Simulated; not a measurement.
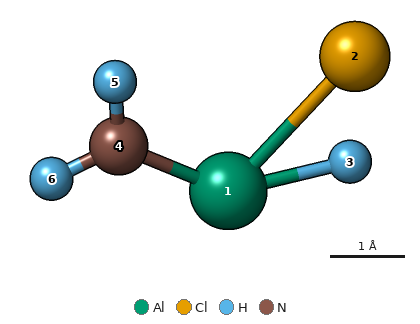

*The input geometry (ball-and-stick view, seen at an oblique angle; atoms are numbered from 1 in the order of the input). Sticks mark near contacts.*

**AlNH3Cl: molecular dynamics (part 1 of 3)**

- system: AlNH3Cl
- method: RKS B3LYP-D4/def2-SVP

It belongs to a series of runs on one base structure; here: dynamics from the highest image of the converged band. Figures and captions count atoms from 1; the log counts them from 0 in places.

## Input
```yaml
crystal:
  periodic: [false, false, false]
  atoms:
    - { symbol: Al, position_ang: [0.322588, 0.315104, -0.785217] }
    - { symbol: Cl, position_ang: [0.872015, -0.442428, 1.626136] }
    - { symbol: H, position_ang: [1.641287, 0.157181, 0.289775] }
    - { symbol: "N", position_ang: [-1.43163, 0.050656, -0.868736] }
    - { symbol: H, position_ang: [-1.985108, -0.314349, -0.09583] }
    - { symbol: H, position_ang: [-2.027251, 0.233836, -1.671926] }
basis:
  gaussian: { orbitals: def2-SVP }
hamiltonian:
  xc: b3lyp
  dispersion: d4
md:
  timestep: 0.5
  n_steps: 200
  ensemble: nve
  temperature: 300.0
  initial_velocities: maxwell_boltzmann
  seed: 6569
```

Command:
```bash
dft run input.yaml --threads 1 --pin off --max-ram 2048MiB --backend cpu --events-out ev --progress --plain --runs-dir out
```

## Output
```
Engine: dft, aarch64-unknown-linux-gnu
Functional definition: B3LYP
  parameter a0 = 0.2
  parameter ax = 0.72
  parameter ac = 0.81
  exchange = (1 - a0 - ax)*slater_x + ax*b88_x + a0*exact_x
  correlation = (1 - ac)*vwn_rpa_c + ac*lyp_c
665 factors; integrals over basis functions are off by at most 4.9e-4 eV
mean field evaluation 1: about -20644.5155 eV, gradient 5.9e1 eV
mean field evaluation 2: about -20614.1670 eV, gradient 1.1e2 eV
mean field evaluation 4: about -20651.5295 eV, gradient 1.1e1 eV
mean field evaluation 8: about -20652.0493 eV, gradient 6.6e-1 eV
mean field evaluation 16: about -20652.0506 eV, gradient 3.2e-5 eV
mean field -20652.05058993 eV, -758.9488607174 hartree, gradient 3.2e-5 eV, S^2 0.000000; 0 other end points of the search recorded, 0 dependent functions left out
the calculation of the forces begins
reference -20652.05081168 eV, -758.9488688665 hartree; 20, 20 occupied and 45, 45 virtual orbitals, 665 factors
md step     0: t =     0.00 fs  T =   300.0 K  F+E_penalty+E_count = -20652.21649326 eV  E_kin = 0.155112 eV  conserved = -20652.06138126 eV  (27 SCF iters)
these checks for a lower state are left out or cut short: starts, cluster_reference, orbital_swaps, neighbouring_geometries, increment
665 factors; integrals over basis functions are off by at most 5.0e-4 eV
mean field -20652.04904385 eV, -758.9488038999 hartree, gradient 1.3e-5 eV, S^2 0.000000; 0 other end points of the search recorded, 0 dependent functions left out
the calculation of the forces begins
reference -20652.04926563 eV, -758.9488120503 hartree; 20, 20 occupied and 45, 45 virtual orbitals, 665 factors
md step     1: t =     0.50 fs  T =   296.6 K  F+E_penalty+E_count = -20652.21467113 eV  E_kin = 0.153328 eV  conserved = -20652.06134286 eV  (24 SCF iters, 3 dispersion substeps)
[... from here on the SCF iterations and repeated set-up lines of each step are left out, up to the last step ...]
md step     2: t =     1.00 fs  T =   287.2 K  F+E_penalty+E_count = -20652.20974912 eV  E_kin = 0.148491 eV  conserved = -20652.06125840 eV  (24 SCF iters, 3 dispersion substeps)
md step     3: t =     1.50 fs  T =   274.4 K  F+E_penalty+E_count = -20652.20302217 eV  E_kin = 0.141858 eV  conserved = -20652.06116390 eV  (24 SCF iters, 3 dispersion substeps)
md step     4: t =     2.00 fs  T =   260.8 K  F+E_penalty+E_count = -20652.19595827 eV  E_kin = 0.134864 eV  conserved = -20652.06109437 eV  (25 SCF iters, 3 dispersion substeps)
md step     5: t =     2.50 fs  T =   248.7 K  F+E_penalty+E_count = -20652.18965222 eV  E_kin = 0.128582 eV  conserved = -20652.06107029 eV  (24 SCF iters, 3 dispersion substeps)
md step     6: t =     3.00 fs  T =   238.7 K  F+E_penalty+E_count = -20652.18449966 eV  E_kin = 0.123408 eV  conserved = -20652.06109166 eV  (24 SCF iters, 3 dispersion substeps)
md step     7: t =     3.50 fs  T =   230.3 K  F+E_penalty+E_count = -20652.18018939 eV  E_kin = 0.119049 eV  conserved = -20652.06114030 eV  (24 SCF iters, 3 dispersion substeps)
md step     8: t =     4.00 fs  T =   222.0 K  F+E_penalty+E_count = -20652.17598304 eV  E_kin = 0.114795 eV  conserved = -20652.06118781 eV  (24 SCF iters, 3 dispersion substeps)
md step     9: t =     4.50 fs  T =   212.7 K  F+E_penalty+E_count = -20652.17115818 eV  E_kin = 0.109952 eV  conserved = -20652.06120595 eV  (24 SCF iters, 3 dispersion substeps)
md step    10: t =     5.00 fs  T =   201.7 K  F+E_penalty+E_count = -20652.16544631 eV  E_kin = 0.104268 eV  conserved = -20652.06117822 eV  (25 SCF iters, 3 dispersion substeps)
md step    11: t =     5.50 fs  T =   189.9 K  F+E_penalty+E_count = -20652.15928725 eV  E_kin = 0.098179 eV  conserved = -20652.06110833 eV  (24 SCF iters, 3 dispersion substeps)
md step    12: t =     6.00 fs  T =   179.4 K  F+E_penalty+E_count = -20652.15376122 eV  E_kin = 0.092738 eV  conserved = -20652.06102344 eV  (25 SCF iters, 3 dispersion substeps)
md step    13: t =     6.50 fs  T =   172.5 K  F+E_penalty+E_count = -20652.15016439 eV  E_kin = 0.089200 eV  conserved = -20652.06096462 eV  (24 SCF iters, 3 dispersion substeps)
md step    14: t =     7.00 fs  T =   171.0 K  F+E_penalty+E_count = -20652.14938136 eV  E_kin = 0.088415 eV  conserved = -20652.06096598 eV  (25 SCF iters, 3 dispersion substeps)
md step    15: t =     7.50 fs  T =   174.7 K  F+E_penalty+E_count = -20652.15137500 eV  E_kin = 0.090342 eV  conserved = -20652.06103300 eV  (25 SCF iters, 3 dispersion substeps)
md step    16: t =     8.00 fs  T =   181.8 K  F+E_penalty+E_count = -20652.15511287 eV  E_kin = 0.093976 eV  conserved = -20652.06113661 eV  (24 SCF iters, 3 dispersion substeps)
md step    17: t =     8.50 fs  T =   189.1 K  F+E_penalty+E_count = -20652.15901355 eV  E_kin = 0.097785 eV  conserved = -20652.06122892 eV  (24 SCF iters, 3 dispersion substeps)
md step    18: t =     9.00 fs  T =   194.2 K  F+E_penalty+E_count = -20652.16167416 eV  E_kin = 0.100404 eV  conserved = -20652.06127047 eV  (24 SCF iters, 3 dispersion substeps)
md step    19: t =     9.50 fs  T =   195.8 K  F+E_penalty+E_count = -20652.16247371 eV  E_kin = 0.101224 eV  conserved = -20652.06124996 eV  (25 SCF iters, 3 dispersion substeps)
md step    20: t =    10.00 fs  T =   194.5 K  F+E_penalty+E_count = -20652.16174983 eV  E_kin = 0.100564 eV  conserved = -20652.06118624 eV  (25 SCF iters, 3 dispersion substeps)
md step    21: t =    10.50 fs  T =   192.2 K  F+E_penalty+E_count = -20652.16051315 eV  E_kin = 0.099399 eV  conserved = -20652.06111456 eV  (24 SCF iters, 3 dispersion substeps)
md step    22: t =    11.00 fs  T =   191.2 K  F+E_penalty+E_count = -20652.15990184 eV  E_kin = 0.098834 eV  conserved = -20652.06106801 eV  (28 SCF iters, 3 dispersion substeps)
md step    23: t =    11.50 fs  T =   192.6 K  F+E_penalty+E_count = -20652.16066415 eV  E_kin = 0.099601 eV  conserved = -20652.06106347 eV  (24 SCF iters, 3 dispersion substeps)
md step    24: t =    12.00 fs  T =   196.9 K  F+E_penalty+E_count = -20652.16288620 eV  E_kin = 0.101788 eV  conserved = -20652.06109782 eV  (25 SCF iters, 3 dispersion substeps)
md step    25: t =    12.50 fs  T =   202.8 K  F+E_penalty+E_count = -20652.16603078 eV  E_kin = 0.104877 eV  conserved = -20652.06115336 eV  (26 SCF iters, 3 dispersion substeps)
md step    26: t =    13.00 fs  T =   208.9 K  F+E_penalty+E_count = -20652.16921627 eV  E_kin = 0.108011 eV  conserved = -20652.06120546 eV  (26 SCF iters, 3 dispersion substeps)
md step    27: t =    13.50 fs  T =   213.5 K  F+E_penalty+E_count = -20652.17160747 eV  E_kin = 0.110376 eV  conserved = -20652.06123109 eV  (26 SCF iters, 3 dispersion substeps)
md step    28: t =    14.00 fs  T =   215.8 K  F+E_penalty+E_count = -20652.17278610 eV  E_kin = 0.111571 eV  conserved = -20652.06121516 eV  (26 SCF iters, 3 dispersion substeps)
md step    29: t =    14.50 fs  T =   216.3 K  F+E_penalty+E_count = -20652.17299173 eV  E_kin = 0.111835 eV  conserved = -20652.06115636 eV  (26 SCF iters, 3 dispersion substeps)
md step    30: t =    15.00 fs  T =   216.7 K  F+E_penalty+E_count = -20652.17313887 eV  E_kin = 0.112067 eV  conserved = -20652.06107137 eV  (26 SCF iters, 3 dispersion substeps)
md step    31: t =    15.50 fs  T =   219.6 K  F+E_penalty+E_count = -20652.17455155 eV  E_kin = 0.113559 eV  conserved = -20652.06099255 eV  (27 SCF iters, 3 dispersion substeps)
md step    32: t =    16.00 fs  T =   227.3 K  F+E_penalty+E_count = -20652.17845595 eV  E_kin = 0.117499 eV  conserved = -20652.06095699 eV  (25 SCF iters, 3 dispersion substeps)
md step    33: t =    16.50 fs  T =   240.6 K  F+E_penalty+E_count = -20652.18541350 eV  E_kin = 0.124424 eV  conserved = -20652.06098934 eV  (26 SCF iters)
md step    34: t =    17.00 fs  T =   259.0 K  F+E_penalty+E_count = -20652.19497236 eV  E_kin = 0.133889 eV  conserved = -20652.06108344 eV  (25 SCF iters)
md step    35: t =    17.50 fs  T =   279.6 K  F+E_penalty+E_count = -20652.20574979 eV  E_kin = 0.144542 eV  conserved = -20652.06120739 eV  (26 SCF iters)
md step    36: t =    18.00 fs  T =   299.0 K  F+E_penalty+E_count = -20652.21592415 eV  E_kin = 0.154606 eV  conserved = -20652.06131846 eV  (26 SCF iters)
md step    37: t =    18.50 fs  T =   314.3 K  F+E_penalty+E_count = -20652.22388825 eV  E_kin = 0.162503 eV  conserved = -20652.06138508 eV  (26 SCF iters)
md step    38: t =    19.00 fs  T =   323.7 K  F+E_penalty+E_count = -20652.22874253 eV  E_kin = 0.167344 eV  conserved = -20652.06139851 eV  (26 SCF iters, 3 dispersion substeps)
md step    39: t =    19.50 fs  T =   327.0 K  F+E_penalty+E_count = -20652.23044917 eV  E_kin = 0.169080 eV  conserved = -20652.06136932 eV  (26 SCF iters, 3 dispersion substeps)
md step    40: t =    20.00 fs  T =   325.6 K  F+E_penalty+E_count = -20652.22966552 eV  E_kin = 0.168349 eV  conserved = -20652.06131629 eV  (26 SCF iters, 3 dispersion substeps)
md step    41: t =    20.50 fs  T =   321.4 K  F+E_penalty+E_count = -20652.22743864 eV  E_kin = 0.166184 eV  conserved = -20652.06125513 eV  (26 SCF iters, 3 dispersion substeps)
md step    42: t =    21.00 fs  T =   316.7 K  F+E_penalty+E_count = -20652.22493235 eV  E_kin = 0.163738 eV  conserved = -20652.06119461 eV  (25 SCF iters, 3 dispersion substeps)
md step    43: t =    21.50 fs  T =   313.5 K  F+E_penalty+E_count = -20652.22325601 eV  E_kin = 0.162115 eV  conserved = -20652.06114125 eV  (25 SCF iters, 3 dispersion substeps)
md step    44: t =    22.00 fs  T =   313.8 K  F+E_penalty+E_count = -20652.22334315 eV  E_kin = 0.162238 eV  conserved = -20652.06110488 eV  (26 SCF iters, 3 dispersion substeps)
md step    45: t =    22.50 fs  T =   318.6 K  F+E_penalty+E_count = -20652.22580603 eV  E_kin = 0.164709 eV  conserved = -20652.06109749 eV  (25 SCF iters, 3 dispersion substeps)
md step    46: t =    23.00 fs  T =   328.1 K  F+E_penalty+E_count = -20652.23077746 eV  E_kin = 0.169652 eV  conserved = -20652.06112529 eV  (23 SCF iters, 3 dispersion substeps)
md step    47: t =    23.50 fs  T =   341.7 K  F+E_penalty+E_count = -20652.23784675 eV  E_kin = 0.176666 eV  conserved = -20652.06118083 eV  (24 SCF iters, 3 dispersion substeps)
md step    48: t =    24.00 fs  T =   357.7 K  F+E_penalty+E_count = -20652.24618440 eV  E_kin = 0.184939 eV  conserved = -20652.06124581 eV  (26 SCF iters, 3 dispersion substeps)
md step    49: t =    24.50 fs  T =   374.3 K  F+E_penalty+E_count = -20652.25480765 eV  E_kin = 0.193503 eV  conserved = -20652.06130418 eV  (26 SCF iters, 3 dispersion substeps)
md step    50: t =    25.00 fs  T =   389.6 K  F+E_penalty+E_count = -20652.26280628 eV  E_kin = 0.201454 eV  conserved = -20652.06135225 eV  (26 SCF iters, 3 dispersion substeps)
md step    51: t =    25.50 fs  T =   402.3 K  F+E_penalty+E_count = -20652.26938864 eV  E_kin = 0.207992 eV  conserved = -20652.06139637 eV  (26 SCF iters, 3 dispersion substeps)
md step    52: t =    26.00 fs  T =   410.7 K  F+E_penalty+E_count = -20652.27379938 eV  E_kin = 0.212362 eV  conserved = -20652.06143751 eV  (26 SCF iters, 3 dispersion substeps)
md step    53: t =    26.50 fs  T =   413.6 K  F+E_penalty+E_count = -20652.27532869 eV  E_kin = 0.213868 eV  conserved = -20652.06146039 eV  (26 SCF iters, 3 dispersion substeps)
md step    54: t =    27.00 fs  T =   410.3 K  F+E_penalty+E_count = -20652.27357062 eV  E_kin = 0.212133 eV  conserved = -20652.06143745 eV  (26 SCF iters, 3 dispersion substeps)
md step    55: t =    27.50 fs  T =   401.3 K  F+E_penalty+E_count = -20652.26885175 eV  E_kin = 0.207503 eV  conserved = -20652.06134866 eV  (26 SCF iters, 3 dispersion substeps)
md step    56: t =    28.00 fs  T =   389.4 K  F+E_penalty+E_count = -20652.26253877 eV  E_kin = 0.201340 eV  conserved = -20652.06119926 eV  (26 SCF iters, 3 dispersion substeps)
md step    57: t =    28.50 fs  T =   378.9 K  F+E_penalty+E_count = -20652.25695264 eV  E_kin = 0.195929 eV  conserved = -20652.06102385 eV  (24 SCF iters, 3 dispersion substeps)
md step    58: t =    29.00 fs  T =   375.1 K  F+E_penalty+E_count = -20652.25483140 eV  E_kin = 0.193959 eV  conserved = -20652.06087285 eV  (24 SCF iters, 3 dispersion substeps)
md step    59: t =    29.50 fs  T =   382.5 K  F+E_penalty+E_count = -20652.25854203 eV  E_kin = 0.197750 eV  conserved = -20652.06079189 eV  (23 SCF iters, 3 dispersion substeps)
md step    60: t =    30.00 fs  T =   403.4 K  F+E_penalty+E_count = -20652.26936333 eV  E_kin = 0.208558 eV  conserved = -20652.06080525 eV  (24 SCF iters, 3 dispersion substeps)
md step    61: t =    30.50 fs  T =   437.5 K  F+E_penalty+E_count = -20652.28709982 eV  E_kin = 0.226189 eV  conserved = -20652.06091127 eV  (24 SCF iters, 3 dispersion substeps)
md step    62: t =    31.00 fs  T =   481.6 K  F+E_penalty+E_count = -20652.31010299 eV  E_kin = 0.249014 eV  conserved = -20652.06108920 eV  (25 SCF iters, 3 dispersion substeps)
md step    63: t =    31.50 fs  T =   530.5 K  F+E_penalty+E_count = -20652.33560992 eV  E_kin = 0.274302 eV  conserved = -20652.06130785 eV  (25 SCF iters, 3 dispersion substeps)
md step    64: t =    32.00 fs  T =   577.8 K  F+E_penalty+E_count = -20652.36026147 eV  E_kin = 0.298731 eV  conserved = -20652.06153033 eV  (25 SCF iters, 3 dispersion substeps)
md step    65: t =    32.50 fs  T =   617.0 K  F+E_penalty+E_count = -20652.38071596 eV  E_kin = 0.319002 eV  conserved = -20652.06171413 eV  (27 SCF iters, 3 dispersion substeps)
md step    66: t =    33.00 fs  T =   643.1 K  F+E_penalty+E_count = -20652.39433708 eV  E_kin = 0.332526 eV  conserved = -20652.06181152 eV  (25 SCF iters, 3 dispersion substeps)
md step    67: t =    33.50 fs  T =   654.0 K  F+E_penalty+E_count = -20652.39992270 eV  E_kin = 0.338143 eV  conserved = -20652.06177966 eV  (25 SCF iters, 3 dispersion substeps)
md step    68: t =    34.00 fs  T =   651.2 K  F+E_penalty+E_count = -20652.39831723 eV  E_kin = 0.336716 eV  conserved = -20652.06160101 eV  (25 SCF iters, 3 dispersion substeps)
md step    69: t =    34.50 fs  T =   640.7 K  F+E_penalty+E_count = -20652.39259682 eV  E_kin = 0.331287 eV  conserved = -20652.06130960 eV  (25 SCF iters, 3 dispersion substeps)
md step    70: t =    35.00 fs  T =   631.4 K  F+E_penalty+E_count = -20652.38746197 eV  E_kin = 0.326460 eV  conserved = -20652.06100235 eV  (25 SCF iters, 3 dispersion substeps)
md step    71: t =    35.50 fs  T =   632.3 K  F+E_penalty+E_count = -20652.38771831 eV  E_kin = 0.326908 eV  conserved = -20652.06081038 eV  (25 SCF iters, 3 dispersion substeps)
md step    72: t =    36.00 fs  T =   648.8 K  F+E_penalty+E_count = -20652.39630947 eV  E_kin = 0.335480 eV  conserved = -20652.06082948 eV  (25 SCF iters, 3 dispersion substeps)
md step    73: t =    36.50 fs  T =   680.6 K  F+E_penalty+E_count = -20652.41292587 eV  E_kin = 0.351872 eV  conserved = -20652.06105380 eV  (25 SCF iters, 3 dispersion substeps)
md step    74: t =    37.00 fs  T =   720.9 K  F+E_penalty+E_count = -20652.43412452 eV  E_kin = 0.372751 eV  conserved = -20652.06137352 eV  (26 SCF iters, 3 dispersion substeps)
md step    75: t =    37.50 fs  T =   760.7 K  F+E_penalty+E_count = -20652.45497278 eV  E_kin = 0.393328 eV  conserved = -20652.06164456 eV  (26 SCF iters, 3 dispersion substeps)
md step    76: t =    38.00 fs  T =   791.9 K  F+E_penalty+E_count = -20652.47120699 eV  E_kin = 0.409435 eV  conserved = -20652.06177241 eV  (26 SCF iters, 3 dispersion substeps)
md step    77: t =    38.50 fs  T =   810.3 K  F+E_penalty+E_count = -20652.48069176 eV  E_kin = 0.418946 eV  conserved = -20652.06174586 eV  (26 SCF iters, 3 dispersion substeps)
md step    78: t =    39.00 fs  T =   816.3 K  F+E_penalty+E_count = -20652.48365371 eV  E_kin = 0.422040 eV  conserved = -20652.06161403 eV  (26 SCF iters, 3 dispersion substeps)
md step    79: t =    39.50 fs  T =   813.4 K  F+E_penalty+E_count = -20652.48199287 eV  E_kin = 0.420551 eV  conserved = -20652.06144138 eV  (26 SCF iters, 3 dispersion substeps)
md step    80: t =    40.00 fs  T =   806.6 K  F+E_penalty+E_count = -20652.47831976 eV  E_kin = 0.417044 eV  conserved = -20652.06127607 eV  (26 SCF iters, 3 dispersion substeps)
md step    81: t =    40.50 fs  T =   800.8 K  F+E_penalty+E_count = -20652.47520088 eV  E_kin = 0.414058 eV  conserved = -20652.06114244 eV  (26 SCF iters, 3 dispersion substeps)
md step    82: t =    41.00 fs  T =   800.1 K  F+E_penalty+E_count = -20652.47475460 eV  E_kin = 0.413707 eV  conserved = -20652.06104741 eV  (26 SCF iters, 3 dispersion substeps)
md step    83: t =    41.50 fs  T =   807.5 K  F+E_penalty+E_count = -20652.47850767 eV  E_kin = 0.417515 eV  conserved = -20652.06099235 eV  (24 SCF iters, 3 dispersion substeps)
md step    84: t =    42.00 fs  T =   824.6 K  F+E_penalty+E_count = -20652.48734457 eV  E_kin = 0.426363 eV  conserved = -20652.06098202 eV  (23 SCF iters, 3 dispersion substeps)
md step    85: t =    42.50 fs  T =   851.7 K  F+E_penalty+E_count = -20652.50141443 eV  E_kin = 0.440386 eV  conserved = -20652.06102887 eV  (25 SCF iters, 3 dispersion substeps)
md step    86: t =    43.00 fs  T =   887.3 K  F+E_penalty+E_count = -20652.51993615 eV  E_kin = 0.458787 eV  conserved = -20652.06114944 eV  (25 SCF iters, 3 dispersion substeps)
md step    87: t =    43.50 fs  T =   927.6 K  F+E_penalty+E_count = -20652.54096092 eV  E_kin = 0.479609 eV  conserved = -20652.06135182 eV  (27 SCF iters, 3 dispersion substeps)
md step    88: t =    44.00 fs  T =   966.4 K  F+E_penalty+E_count = -20652.56129193 eV  E_kin = 0.499676 eV  conserved = -20652.06161587 eV  (25 SCF iters, 3 dispersion substeps)
md step    89: t =    44.50 fs  T =   996.0 K  F+E_penalty+E_count = -20652.57685328 eV  E_kin = 0.514976 eV  conserved = -20652.06187716 eV  (25 SCF iters, 3 dispersion substeps)
```

The B3LYP-D4/def2-SVP dynamics run behind this (6 atoms in its input) took 4.8 min (wall time) on one thread of Arm Neoverse V2, with a peak memory of 0.11 GiB. The host was shared, so the time is rough. The program was a development build.
